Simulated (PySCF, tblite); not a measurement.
# C12H13FN4: electronic excitations, NMR shifts

What do calculations give for the electronic excitations, NMR shifts of C12H13FN4 (`CN(C)c1cc(N(C)C)c(C#N)c(C#N)c1F`)?

Computed with tblite 0.8.0 and PySCF 2.14.0 and routines of our own; the level stands in each step. Atoms count from 0.

## Step 1: The system as given

30 atoms, charge 0, multiplicity 1; geometry from: force field, distance geometry or constructed start.

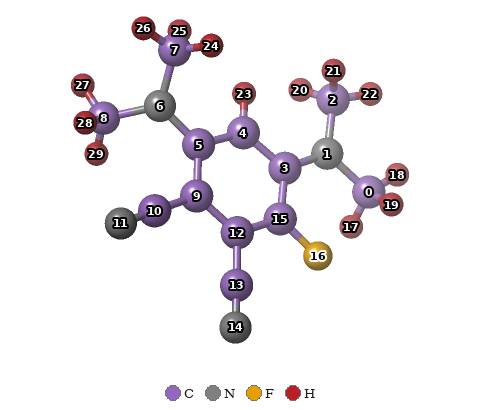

The starting geometry (carbon purple, nitrogen grey, fluorine amber, hydrogen red).

## Step 2: Optimising the geometry with GFN2-xTB

What the job is given:

```
{"job": {"kind": "relax", "xc": "GFN2-xTB", "basis": "xTB"}, "charge": 0, "multiplicity": 1}
C      3.755700    -0.714600    -0.109500
N      2.587600     0.174100    -0.033800
C      2.845100     1.603800    -0.118400
C      1.303900    -0.335100     0.135500
C      0.172600     0.502200     0.129600
C     -1.168200     0.062200     0.280100
N     -2.193600     0.999100     0.231800
C     -2.025900     2.321300     0.831900
C     -3.393000     0.772400    -0.563600
C     -1.369900    -1.319200     0.484200
C     -2.681700    -1.851300     0.728900
N     -3.737500    -2.298100     0.918900
C     -0.274100    -2.193600     0.505000
C     -0.434700    -3.604500     0.695600
N     -0.582700    -4.739400     0.856200
C      1.026400    -1.704400     0.337200
F      2.033700    -2.595500     0.367300
H      3.634500    -1.440900    -0.922300
H      4.671400    -0.156300    -0.315000
H      3.909600    -1.236700     0.843300
H      2.382500     2.024900    -1.023700
H      2.445600     2.130500     0.759300
H      3.913500     1.839500    -0.159400
H      0.318700     1.560500    -0.053900
H     -1.457500     2.271300     1.765100
H     -1.530000     2.996300     0.137900
H     -3.003800     2.756700     1.074300
H     -3.702000     1.703900    -1.057100
H     -4.224000     0.452400     0.072100
H     -3.233100     0.035500    -1.352100
```

Command:

```sh
OMP_NUM_THREADS=1 python large_run.py task.json out
```

The driver reads the jobs from task.json and runs them one after another.

Standard output:

```text
step      E/eV     max force
  0   -1324.30523    1.798
  1   -1324.31325    3.670
  2   -1324.38282    1.266
  3   -1324.41739    0.649
  4   -1324.44367    0.414
  5   -1324.46973    2.627
  6   -1324.48599    1.328
  7   -1324.50346    0.234
  8   -1324.50892    0.130
  9   -1324.51718    0.291
 10   -1324.52007    0.191
 11   -1324.52367    0.113
 12   -1324.52736    0.208
 13   -1324.53183    0.277
 14   -1324.53566    0.200
 15   -1324.53897    0.113
 16   -1324.54208    0.146
 17   -1324.54553    0.227
 18   -1324.54927    0.212
 19   -1324.55295    0.113
 20   -1324.55624    0.144
 21   -1324.55900    0.183
 22   -1324.56120    0.127
 23   -1324.56300    0.079
 24   -1324.56381    0.080
 25   -1324.56423    0.494
 26   -1324.56602    0.130
 27   -1324.56673    0.136
 28   -1324.56930    0.304
 29   -1324.57006    0.654
 30   -1324.57304    0.123
 31   -1324.57447    0.136
 32   -1324.57594    0.163
 33   -1324.57712    0.106
 34   -1324.57818    0.069
 35   -1324.57921    0.086
 36   -1324.58045    0.120
 37   -1324.58186    0.106
 38   -1324.58325    0.077
 39   -1324.58450    0.071
 40   -1324.58582    0.092
 41   -1324.58754    0.108
 42   -1324.58973    0.118
 43   -1324.59206    0.101
 44   -1324.59432    0.093
 45   -1324.59656    0.115
 46   -1324.59919    0.158
 47   -1324.60217    0.152
 48   -1324.60437    0.087
 49   -1324.60529    0.046
 50   -1324.60573    0.044
 51   -1324.60613    0.041
 52   -1324.60645    0.040
 53   -1324.60667    0.028
 54   -1324.60681    0.027
 55   -1324.60695    0.022
 56   -1324.60714    0.033
 57   -1324.60738    0.033
 58   -1324.60771    0.039
 59   -1324.60815    0.044
 60   -1324.60869    0.044
 61   -1324.60929    0.046
 62   -1324.60989    0.049
 63   -1324.61047    0.050
 64   -1324.61099    0.043
 65   -1324.61137    0.036
 66   -1324.61169    0.036
 67   -1324.61209    0.044
 68   -1324.61268    0.075
 69   -1324.61346    0.090
 70   -1324.61426    0.078
 71   -1324.61494    0.051
 72   -1324.61553    0.043
 73   -1324.61609    0.044
 74   -1324.61654    0.041
 75   -1324.61684    0.041
 76   -1324.61710    0.041
 77   -1324.61741    0.033
 78   -1324.61774    0.030
 79   -1324.61798    0.025
 80   -1324.61813    0.026
 81   -1324.61827    0.027
 82   -1324.61849    0.034
 83   -1324.61895    0.038
 84   -1324.61929    0.043
 85   -1324.61972    0.041
 86   -1324.62020    0.046
 87   -1324.62074    0.045
 88   -1324.62110    0.029
 89   -1324.62129    0.021
 90   -1324.62142    0.026
 91   -1324.62158    0.031
 92   -1324.62179    0.030
 93   -1324.62199    0.029
 94   -1324.62214    0.028
 95   -1324.62228    0.026
 96   -1324.62245    0.026
 97   -1324.62271    0.028
 98   -1324.62294    0.028
 99   -1324.62310    0.028
100   -1324.62324    0.022
101   -1324.62338    0.023
102   -1324.62352    0.019
```

Step by step:

| step | energy from step 0 (eV) | largest force (eV/Å) |
| --- | --- | --- |
| 0 | 0.0000 | 1.7980 |
| 1 | -0.0080 | 3.6702 |
| 2 | -0.0776 | 1.2662 |
| 3 | -0.1122 | 0.6484 |
| 4 | -0.1384 | 0.4141 |
| 5 | -0.1645 | 2.6263 |
| 6 | -0.1808 | 1.3281 |
| 7 | -0.1982 | 0.2343 |
| 8 | -0.2037 | 0.1304 |
| 16 | -0.2369 | 0.1459 |
| 24 | -0.2586 | 0.0799 |
| 32 | -0.2707 | 0.1631 |
| 40 | -0.2806 | 0.0922 |
| 48 | -0.2991 | 0.0872 |
| 57 | -0.3021 | 0.0330 |
| 65 | -0.3061 | 0.0354 |
| 73 | -0.3109 | 0.0434 |
| 81 | -0.3130 | 0.0272 |
| 89 | -0.3161 | 0.0211 |
| 98 | -0.3177 | 0.0279 |
| 99 | -0.3179 | 0.0274 |
| 100 | -0.3180 | 0.0221 |
| 101 | -0.3182 | 0.0233 |
| 102 | -0.3183 | 0.0191 |

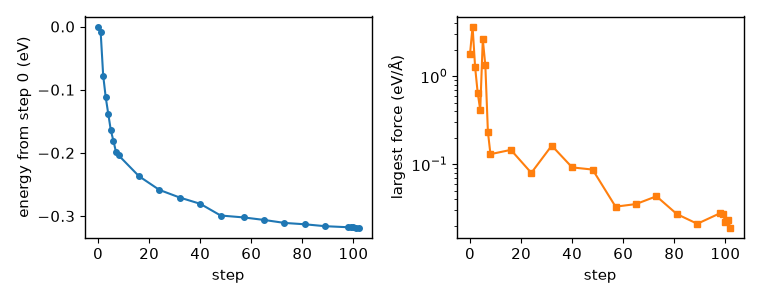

Energy and largest force along the relaxation.

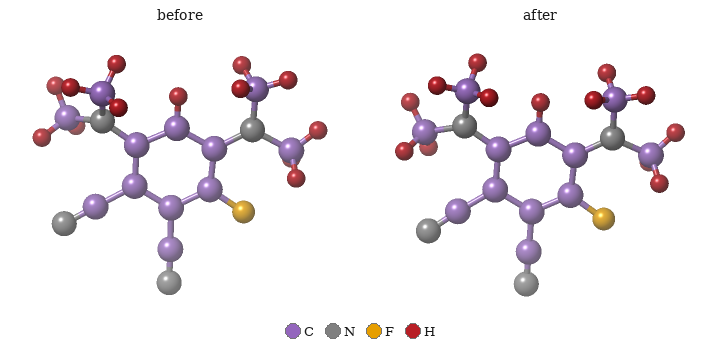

Before and after, at one scale.

Close pairs (by a distance rule), those that changed most:

| bond | before (Å) | after (Å) | change (Å) |
| --- | --- | --- | --- |
| C9–C10 | 1.437 | 1.406 | -0.031 |
| N1–C3 | 1.391 | 1.363 | -0.028 |
| C5–N6 | 1.390 | 1.363 | -0.027 |
| C0–N1 | 1.470 | 1.447 | -0.023 |
| N6–C7 | 1.462 | 1.442 | -0.020 |
| C4–C5 | 1.419 | 1.400 | -0.020 |
| C12–C15 | 1.400 | 1.382 | -0.017 |
| C12–C13 | 1.433 | 1.417 | -0.016 |

The final coordinates are the input of the step that follows.

## Step 3: Electronic excitations: TDDFT B3LYP/6-31G*

What the job is given:

```
{"job": {"kind": "uv", "basis": "6-31G*", "grid": 1, "kgrid": 0, "vcut": 1.5, "nstates": 6, "ntriplets": 2, "tda": false, "delta": ["ip_vertical"], "pop": true, "xc": "B3LYP"}, "charge": 0, "multiplicity": 1}
C      3.728053    -0.677917    -0.134796
N      2.579262     0.167790     0.105427
C      2.800047     1.592326     0.145015
C      1.313019    -0.333064     0.174152
C      0.202022     0.517132     0.124347
C     -1.128187     0.094108     0.227328
N     -2.137050     1.009384     0.183208
C     -1.885817     2.408134     0.424957
C     -3.485195     0.672107    -0.202970
C     -1.372449    -1.290218     0.380545
C     -2.632766    -1.871374     0.604210
N     -3.631394    -2.394735     0.828319
C     -0.271807    -2.171267     0.393846
C     -0.510470    -3.561365     0.524875
N     -0.699956    -4.686852     0.618521
C      1.027639    -1.709151     0.300780
F      2.018041    -2.634999     0.358726
H      3.543911    -1.369553    -0.957898
H      4.579695    -0.057778    -0.403148
H      3.991780    -1.259074     0.752636
H      2.545057     2.073278    -0.807031
H      2.210428     2.049739     0.941765
H      3.849366     1.784525     0.356958
H      0.374166     1.562599    -0.049481
H     -1.132408     2.528468     1.203903
H     -1.554577     2.934615    -0.478494
H     -2.807217     2.871431     0.774678
H     -3.906166     1.497764    -0.778903
H     -4.124929     0.487252     0.665161
H     -3.492913    -0.216167    -0.831483
```

Method: TDDFT B3LYP/6-31G*, vertical, gas phase, core orbitals frozen in the response, virtual orbitals cut by energy.

Standard output:

```text
start: PBE on a coarse grid of 25119 points
cycle   1  E = -782.9113994420  dE =  2.574e+00  |g| = 8.629e-01  |ddm| = 6.343e+00
cycle   2  E = -782.1446294823  dE =  7.668e-01  |g| = 1.987e+00  |ddm| = 3.546e+00
cycle   3  E = -782.9902117165  dE = -8.456e-01  |g| = 6.505e-01  |ddm| = 2.819e+00
cycle   4  E = -783.0893019873  dE = -9.909e-02  |g| = 1.435e-01  |ddm| = 6.793e-01
cycle   5  E = -783.0910764958  dE = -1.775e-03  |g| = 1.045e-01  |ddm| = 2.664e-01
cycle   6  E = -783.0938907673  dE = -2.814e-03  |g| = 3.589e-02  |ddm| = 1.638e-01
cycle   7  E = -783.0942332059  dE = -3.424e-04  |g| = 9.815e-03  |ddm| = 5.633e-02
final grid: 110310 points
cycle   8  E = -783.8627304606  dE = -4.295e-03  |g| = 9.901e-02  |ddm| = 3.838e-01
cycle   9  E = -783.8554996565  dE =  7.231e-03  |g| = 2.098e-01  |ddm| = 2.848e-01
cycle  10  E = -783.8643784626  dE = -8.879e-03  |g| = 3.991e-02  |ddm| = 2.092e-01
cycle  11  E = -783.8647131082  dE = -3.346e-04  |g| = 6.956e-03  |ddm| = 4.144e-02
cycle  12  E = -783.8647240385  dE = -1.093e-05  |g| = 2.480e-03  |ddm| = 8.797e-03
cycle  13  E = -783.8647252655  dE = -1.227e-06  |g| = 1.132e-03  |ddm| = 3.593e-03
cycle  14  E = -783.8647253074  dE = -4.194e-08  |g| = 4.112e-04  |ddm| = 1.480e-03
cycle  15  E = -783.8647243040  dE =  1.003e-06  |g| = 1.069e-04  |ddm| = 4.957e-04
cycle  16  E = -783.8647248789  dE = -5.749e-07  |g| = 3.491e-05  |ddm| = 1.685e-04
converged SCF energy = -783.8647248789
Vertical ionisation energy (delta-SCF) = 7.1925 eV   <S^2> = 0.776

Static polarisability (au): isotropic 158.264, principal 73.938 179.605 221.250

Singlet excitations
state   eV       nm        f      main configurations
  1   3.5718    347.1   0.10018   H->L 0.88
  2   4.1479    298.9   0.11407   H-1->L 0.91
  3   4.8324    256.6   0.18648   H->L+1 0.91
  4   5.2638    235.5   0.50166   H-1->L+1 0.81
  5   5.4872    226.0   0.00377   H->L+2 0.91
  6   5.6651    218.9   0.28820   H-2->L 0.84

Triplet excitations (Tamm-Dancoff, eV): 2.6873 3.2115
```

It took 69 s on 1 thread of Arm Neoverse V1, shared host; peak memory 0.57 GiB.

The orbitals next to the gap, with their largest atomic shares:

| orbital | eV | atoms |
| --- | --- | --- |
| HOMO−4 | -8.69 | N11 28 %, C10 21 %, N14 11 % |
| HOMO−3 | -8.59 | N11 26 %, C10 18 %, C5 12 % |
| HOMO−2 | -7.57 | C12 22 %, N14 20 %, C15 9 % |
| HOMO−1 | -6.12 | C4 31 %, N1 26 %, N6 18 % |
| HOMO | -5.58 | N6 20 %, C9 19 %, C15 18 % |
| LUMO | -1.54 | C12 19 %, C4 13 %, C9 13 % |
| LUMO+1 | -0.40 | C5 28 %, C15 17 %, C3 10 % |
| LUMO+2 | 0.92 | N11 24 %, C10 21 %, N14 18 % |
| LUMO+3 | 1.28 | C13 18 %, N14 18 %, C10 14 % |

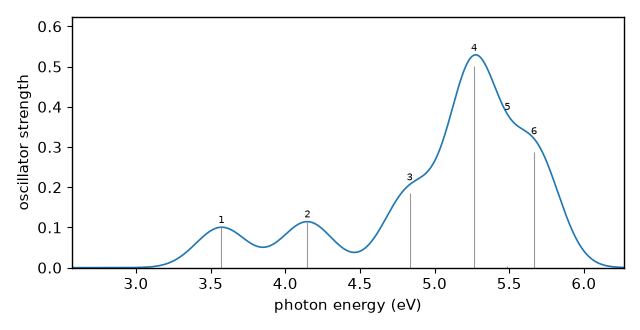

Absorption spectrum from the 6 singlet states computed; above the last one it falls off for lack of states. Lines are broadened to a width of 0.40 eV (Gaussian).

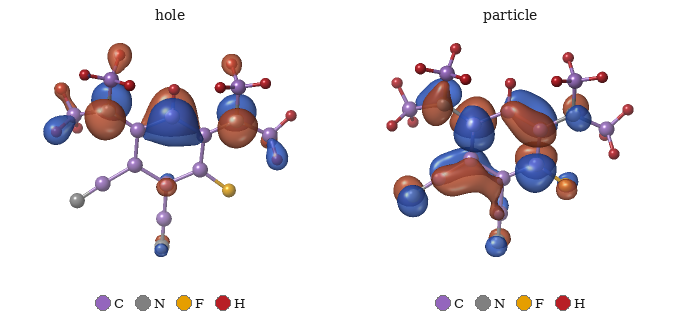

Leading natural transition orbitals of singlet state 4: the electron leaves the hole (left) for the particle orbital (right).

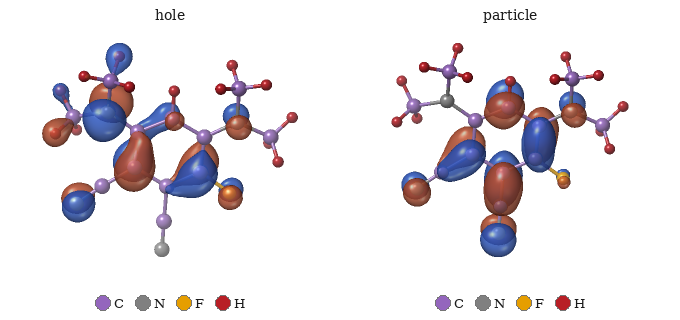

Leading natural transition orbitals of singlet state 1: the electron leaves the hole (left) for the particle orbital (right).

Ground-state properties from the same run:

| property | computed |
| --- | --- |
| dipole moment (D) | 10.59 |
| polarisability (Å³) | 23.45 |
| HOMO–LUMO gap (eV) | 4.03 |
| −ε(HOMO) (eV) | 5.58 |

Orbitals, density, ELF and potential are computed afterwards from the orbital file.

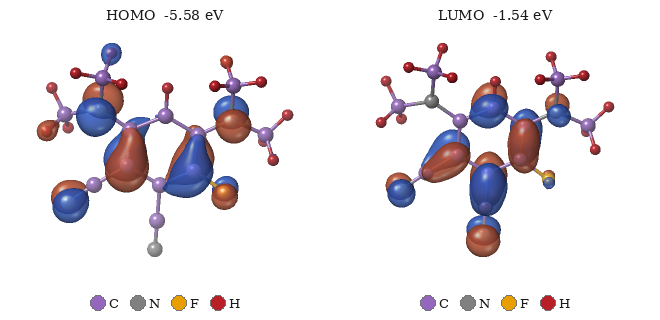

B3LYP/6-31G* orbitals near the gap, drawn at the value that encloses 70 % of each; the two colours are the two signs.

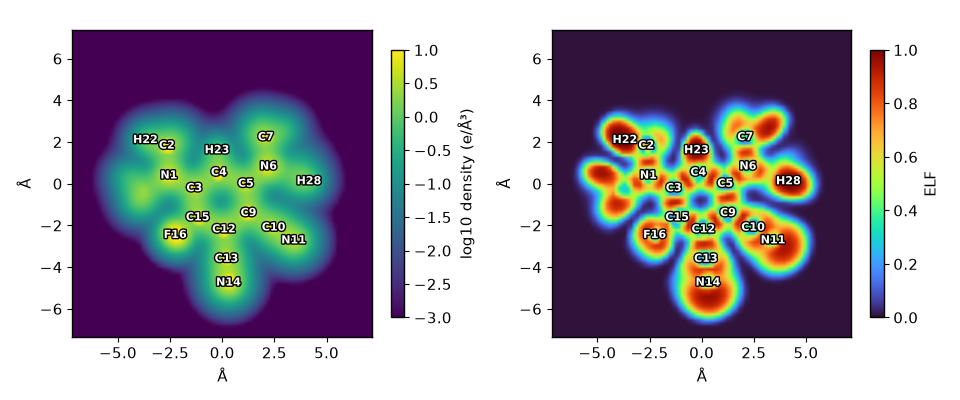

Density (left) and ELF (right) in a plane through or near 18 of the atoms.

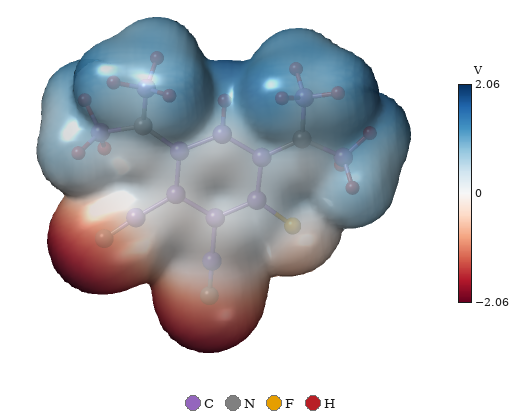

Electrostatic potential on the surface of density 0.002 e/bohr³; red is low, blue high. It runs from -2.06 V near N11 to 1.45 V near H22.

(Part 1 of 2 ends here.)
